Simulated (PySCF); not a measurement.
**NMR shielding calculation, with input and output: C5H12BF2N**

System: C5H12BF2N.
Method: GIAO PBE0/pcSseg-1 NMR shielding, non-relativistic, gas phase (PySCF 2.14.0).

The geometry comes from this level: GFN2-xTB. It belongs to a series of runs on one base structure; here: H on C replaced by CH2F. Figures and captions count atoms from 1; the log counts them from 0 in places.

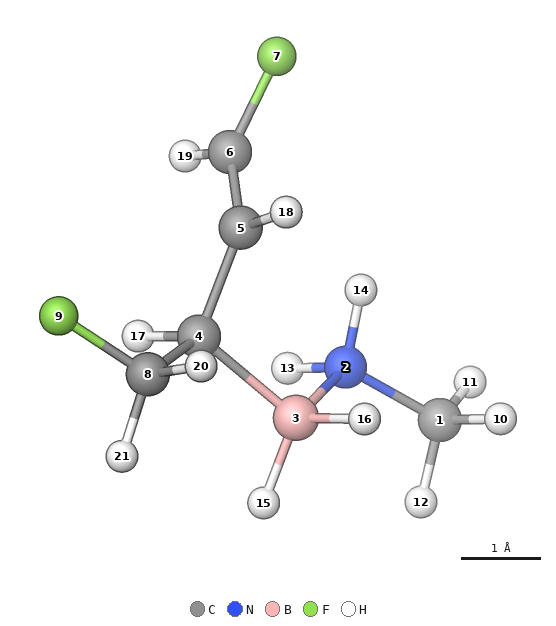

**Figure 1.** The structure as given in the input (ball-and-stick view, seen at a tilt; atoms are numbered from 1 in the order of the input).

Input:
```
{"job": {"kind": "nmr", "xc": "PBE0", "basis": "pcSseg-1"}, "charge": 0, "multiplicity": 1}
C      2.492312     1.388754    -0.231950
N      1.096773     0.975701    -0.364386
B      0.830800    -0.623434    -0.211157
C     -0.817960    -0.777012    -0.254474
C     -1.433938     0.047819     0.818084
C     -2.009925     1.219093     0.613074
F     -2.460591     1.989032     1.636203
C     -1.195415    -2.237716    -0.083119
F     -2.552742    -2.434717    -0.268361
H      2.864158     1.074901     0.740558
H      2.607032     2.469411    -0.330111
H      3.083886     0.890809    -0.997252
H      0.734083     1.251214    -1.273500
H      0.515044     1.422594     0.345250
H      1.345500    -1.151977    -1.141926
H      1.286571    -0.949759     0.835841
H     -1.204573    -0.446832    -1.224709
H     -1.344606    -0.322246     1.829937
H     -2.188441     1.692677    -0.342209
H     -0.966451    -2.597344     0.923803
H     -0.690437    -2.864024    -0.823133
```

The first line tells a small driver script what to run in PySCF; the rest is the geometry in Å.

Command:
```bash
OMP_NUM_THREADS=1 python <driver script> task.json out
```

The program's output:
```
coarse grid: 17192 points
cycle   1  E = -476.2777832192  dE =  9.607e-01  |g| = 6.922e-01  |ddm| = 3.832e+00
cycle   2  E = -476.2388001438  dE =  3.898e-02  |g| = 8.777e-01  |ddm| = 1.276e+00
cycle   3  E = -476.3768286364  dE = -1.380e-01  |g| = 1.016e-01  |ddm| = 6.804e-01
cycle   4  E = -476.3789258301  dE = -2.097e-03  |g| = 4.432e-02  |ddm| = 1.179e-01
cycle   5  E = -476.3793441367  dE = -4.183e-04  |g| = 1.504e-02  |ddm| = 4.233e-02
cycle   6  E = -476.3793904268  dE = -4.629e-05  |g| = 4.061e-03  |ddm| = 1.660e-02
cycle   7  E = -476.3793941091  dE = -3.682e-06  |g| = 8.134e-04  |ddm| = 4.338e-03
final grid: 165912 points
cycle   8  E = -476.4433073906  dE = -7.453e-05  |g| = 1.038e-02  |ddm| = 3.688e-02
cycle   9  E = -476.4432929892  dE =  1.440e-05  |g| = 1.381e-02  |ddm| = 2.074e-02
cycle  10  E = -476.4433325425  dE = -3.955e-05  |g| = 2.034e-03  |ddm| = 1.204e-02
cycle  11  E = -476.4433333218  dE = -7.793e-07  |g| = 3.672e-04  |ddm| = 1.874e-03
cycle  12  E = -476.4433333462  dE = -2.440e-08  |g| = 1.886e-04  |ddm| = 4.023e-04
cycle  13  E = -476.4433333541  dE = -7.950e-09  |g| = 2.618e-05  |ddm| = 1.627e-04
cycle  14  E = -476.4433333543  dE = -1.402e-10  |g| = 9.002e-06  |ddm| = 2.589e-05
```

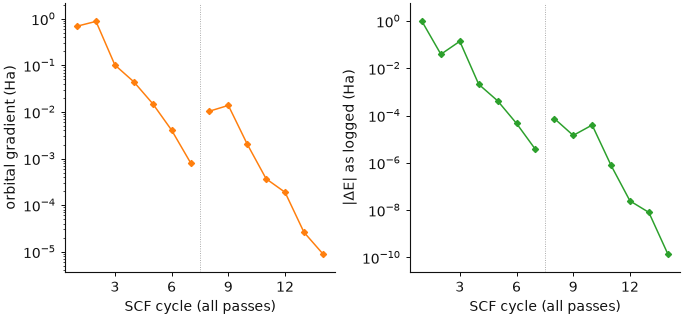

**Figure 2.** Convergence of the self-consistent field: orbital gradient and size of the energy change against the SCF cycle. The dotted line marks the change from a coarse to the final integration grid. The first 7 cycles use a coarse grid, the final grid takes over at cycle 8, and the field converges after 14 cycles in all.

```
converged SCF energy = -476.4433333543

GIAO shielding tensors (ppm)
atom      isotropic    diamagn.    paramagn.     s11        s22        s33       span
  0 C      153.723     241.521     -87.798    132.476    139.796    188.897     56.421
  1 N      215.168     322.651    -107.483    199.014    217.462    229.028     30.015
  2 B      120.572     191.509     -70.937    108.319    116.042    137.354     29.034
  3 C      149.049     249.652    -100.604    136.081    146.639    164.426     28.346
  4 C       55.558     260.662    -205.104    -39.564     66.453    139.784    179.347
  5 C       33.913     254.299    -220.386    -56.669     71.845     86.563    143.232
  6 F      303.939     471.059    -167.119    220.556    321.154    370.109    149.553
  7 C       95.911     242.373    -146.462     55.787     84.709    147.239     91.452
  8 F      400.531     471.101     -70.569    361.132    391.228    449.234     88.101
  9 H       29.087      27.891       1.195     24.774     27.388     35.097     10.323
 10 H       29.089      26.305       2.783     23.994     26.718     36.554     12.560
 11 H       28.872      27.202       1.670     24.320     27.146     35.150     10.830
 12 H       29.705      34.526      -4.821     22.580     28.356     38.179     15.599
 13 H       28.203      35.269      -7.066     19.736     26.494     38.380     18.644
 14 H       29.920      33.441      -3.521     26.459     31.134     32.167      5.708
 15 H       30.532      33.577      -3.045     26.828     31.749     33.018      6.190
 16 H       30.228      34.479      -4.251     28.331     28.910     33.444      5.113
 17 H       25.762      33.143      -7.381     23.709     25.984     27.592      3.883
 18 H       25.095      32.491      -7.397     22.662     23.748     28.873      6.211
 19 H       27.122      29.734      -2.612     22.492     28.824     30.052      7.560
 20 H       26.820      29.459      -2.639     21.536     28.997     29.928      8.392
```

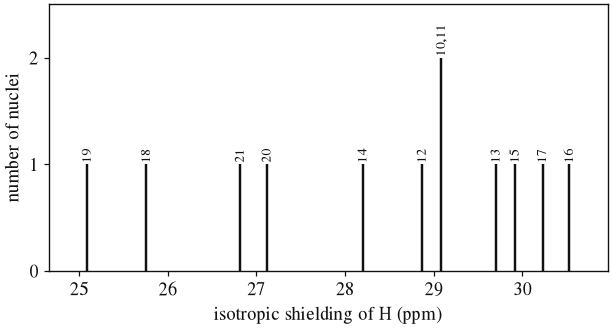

**Figure 3.** Isotropic shieldings of the hydrogen nuclei in this fixed geometry, labelled by atom number; shielding grows to the right, so chemical shift grows to the left. The least shielded is H19 (25.1 ppm), the most shielded H16 (30.5 ppm).

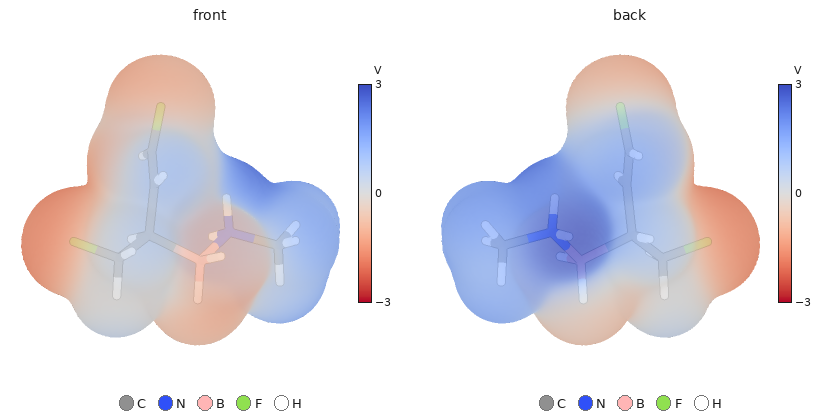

**Figure 4.** The molecular electrostatic potential painted on the density surface at 0.002 e/bohr³, seen at a tilt and from behind; red is negative and blue positive. A positive charge is drawn to the negative regions and a negative charge to the positive ones. Its dipole moment is 6.09 D.

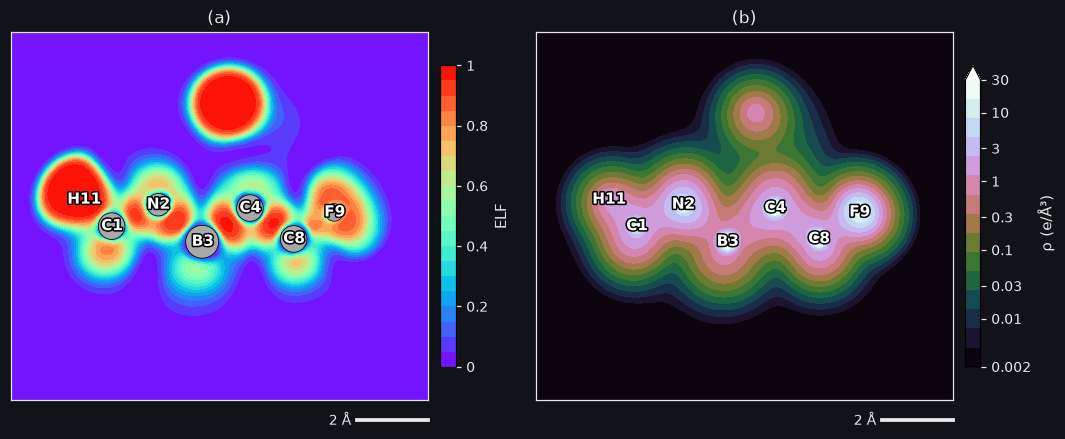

**Figure 5.** (a) electron localisation function; (b) total electron density on the plane of atoms B3, C4 and C8. Grey discs, where drawn, cover atomic cores.

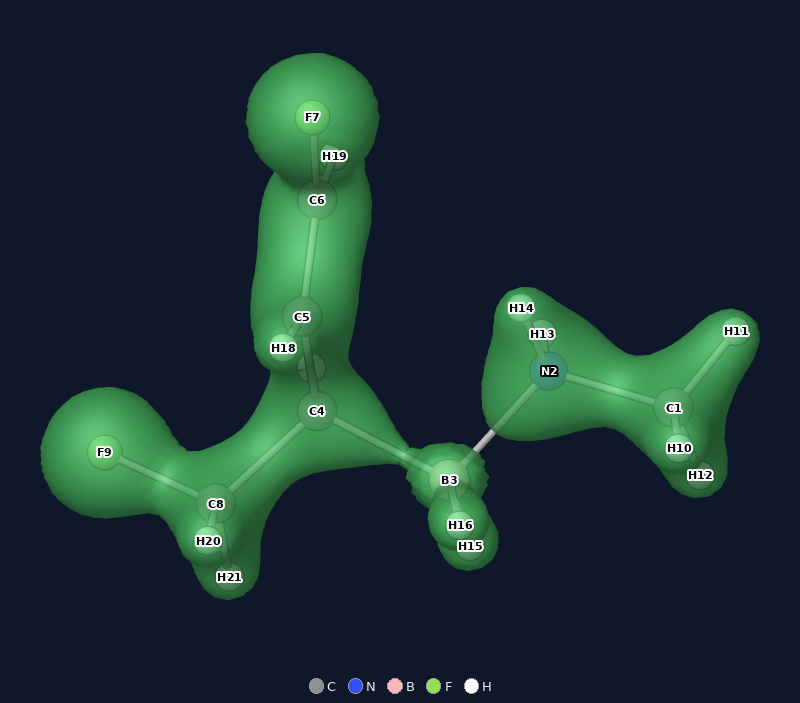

**Figure 6.** Isosurface of the electron density at 1 e/Å³ (green), seen at a tilt. At this value the surface falls into two separate pieces. It is pinched off along the B–N (1.63 Å) contacts. On the grid the lowest density along these lines, outside the cores, is 2.4 e/Å³ (C–C, 1.32 Å), 1.7 e/Å³ (C–F, 1.36 Å), 1.8 e/Å³ (C–N, 1.46 Å) and 0.8 e/Å³ (B–N, 1.63 Å).

Summary:

```tsv
quantity	value
outcome	converged
total energy	−476.443333 hartree
HOMO	−6.79 eV
LUMO	0.40 eV
dipole moment	6.09 D
isotropic shielding, C	33.9 to 153.7 ppm
isotropic shielding, N	215.2 ppm
isotropic shielding, B	120.6 ppm
isotropic shielding, F	303.9 to 400.5 ppm
isotropic shielding, H	25.1 to 30.5 ppm
hardware	1 CPU thread, shared host
wall time	54 s
peak memory	1 GiB
```

Hardware used: one thread of Arm Neoverse V1. The machine was shared with other jobs.
